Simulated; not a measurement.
CH$_{6}$GaSSb: single-point calculation

CH$_{6}$GaSSb, multiplicity 3, set up with UKS PBE1PBE-d3bjatm/def2-TZVPD.

The geometry comes from this level: PBE0-D4/def2-TZVP.

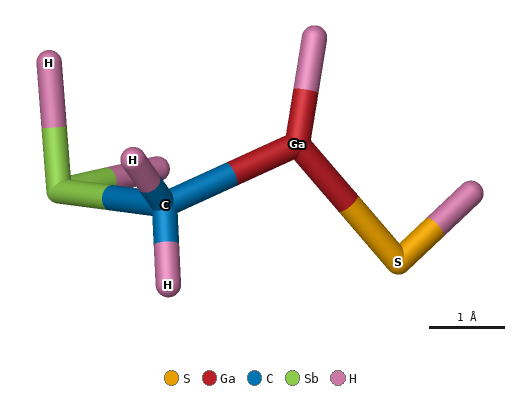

Fig. 1: The input geometry (stick view, seen at a tilt). Sticks mark near contacts.

## The input
```yaml
crystal:
  periodic: [false, false, false]
  atoms:
    - {symbol: S, position_ang: [-1.022193, 1.832233, -1.697289]}
    - {symbol: Ga, position_ang: [0.263728, 1.094653, -0.086819]}
    - {symbol: C, position_ang: [0.879868, -0.826577, -0.478086]}
    - {symbol: Sb, position_ang: [-0.499405, -2.139953, 0.636581]}
    - {symbol: H, position_ang: [-1.338045, 3.032133, -1.021962]}
    - {symbol: H, position_ang: [0.470742, 1.770649, 1.171375]}
    - {symbol: H, position_ang: [0.837428, -1.120595, -1.539403]}
    - {symbol: H, position_ang: [1.844281, -1.002566, -0.046867]}
    - {symbol: H, position_ang: [0.101897, -1.700818, 2.185673]}
    - {symbol: H, position_ang: [-1.657819, -0.840215, 0.848677]}
basis:
  gaussian: {orbitals: def2-TZVPD}
magnetization: {spin_polarized: true, initial_magnetization: 2}
hamiltonian: {xc: {name: PBE1PBE}, dispersion: d3bjatm}
output: {forces: true}
```

Run as:
```bash
dft run in.yaml --threads 4 --pin off --events-out ev --progress --plain --max-ram 10444MiB
```

## Log
```
Error: YAML parse error: error: line 17 column 19: hamiltonian.xc: no functional is named "PBE1PBE"; the names, which are not case-sensitive, are SVWN5, SPW92, PBE, PBE0, PBEsol, revPBE, revPBE0, RPBE, rPW86-PBE, HSE06, wPBEh, LC-wPBE, HISS, HF, BLYP, B3LYP, B3LYP5, BHLYP, CAM-B3LYP, r2SCAN, r2SCANh, r2SCAN0, r2SCAN50, B97, wB97, wB97X, wB97X-V, B97M-V, wB97M-V, B2PLYP, B2GP-PLYP, PBE0-DH, PBE-QIDH
  --> <input>:17:19
   |
15 |   gaussian: {orbitals: def2-TZVPD}
16 | magnetization: {spin_polarized: true, initial_magnetization: 2}
17 | hamiltonian: {xc: {name: PBE1PBE}, dispersion: d3bjatm}
   |                   ^ hamiltonian.xc: no functional is named "PBE1PBE"; the names, which are not case-sensitive, are SVWN5, SPW92, PBE, PBE0, PBEsol, revPBE, revPBE0, RPBE, rPW86-PBE, HSE06, wPBEh, LC-wPBE, HISS, HF, BLYP, B3LYP, B3LYP5, BHLYP, CAM-B3LYP, r2SCAN, r2SCANh, r2SCAN0, r2SCAN50, B97, wB97, wB97X, wB97X-V, B97M-V, wB97M-V, B2PLYP, B2GP-PLYP, PBE0-DH, PBE-QIDH
18 | output: {forces: true}
   |
```

## Outcome

| quantity | value |
| --- | --- |
| outcome | refused by the program |
| hardware | 4 threads of Arm Neoverse V1, 23 GiB of memory available, shared host |

## Diagnosis

This input holds a deliberate fault: method. The program refused the input: “YAML parse error: error: line 17 column 19: hamiltonian.xc: no functional is named "PBE1PBE" …”

Time and hardware: the run behind this (10 atoms in its input) lasted 0.05 s of wall time on 4 threads of Arm Neoverse V1. The machine was shared, so the time is rough. The program was a development build.
